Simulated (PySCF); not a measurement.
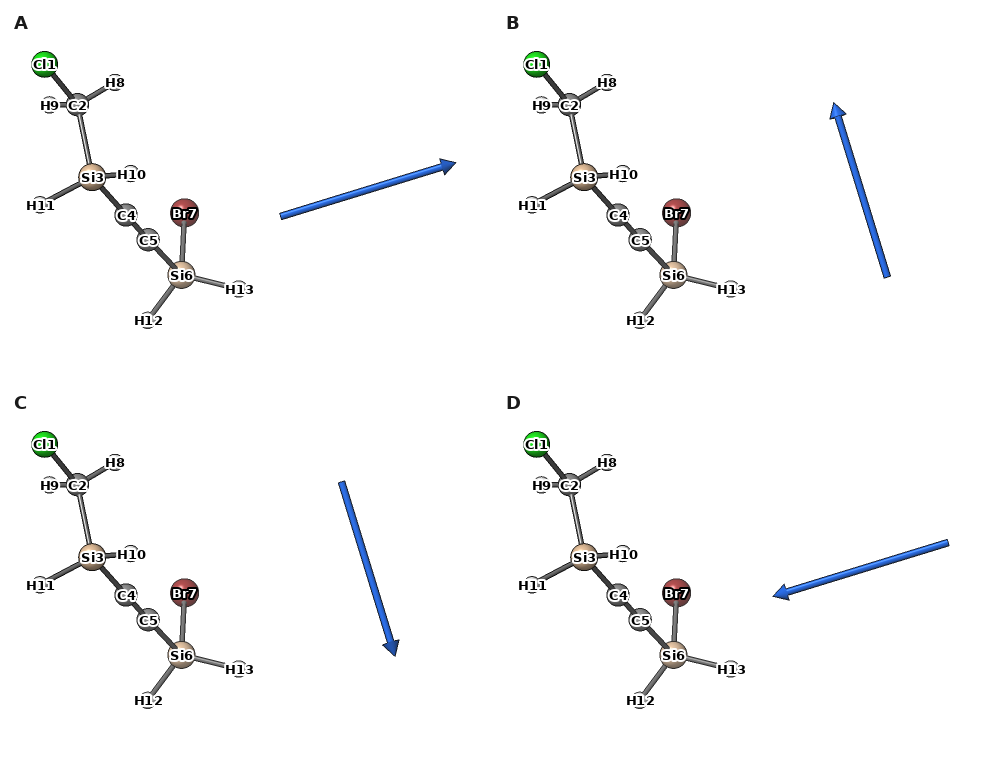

The same molecule four times, each with an arrow. Computed geometry: GFN2-xTB optimisation. No frequency run is at hand to confirm it as a minimum. Level of theory: CAM-B3LYP/def2-SVPD, gas phase (PySCF 2.14.0).

Which arrow points along the dipole moment, from the negative to the positive end?

Answer. C. The dipole moment is 1.82 D; it points from the side of Cl1 to the side of H12, H13 (the outermost atoms at the two ends).

The geometry is semi-empirical. Around Br, Si such bond lengths and angles can be off by a tenth of an ångström or more and by several degrees, and values that hang on the shape move with them.

Run time: the TDDFT CAM-B3LYP/def2-SVPD run behind this (13 atoms in its input) took 2 min on one thread of Arm Neoverse N1, with a peak memory of 0.98 GiB. The host was shared with other jobs.
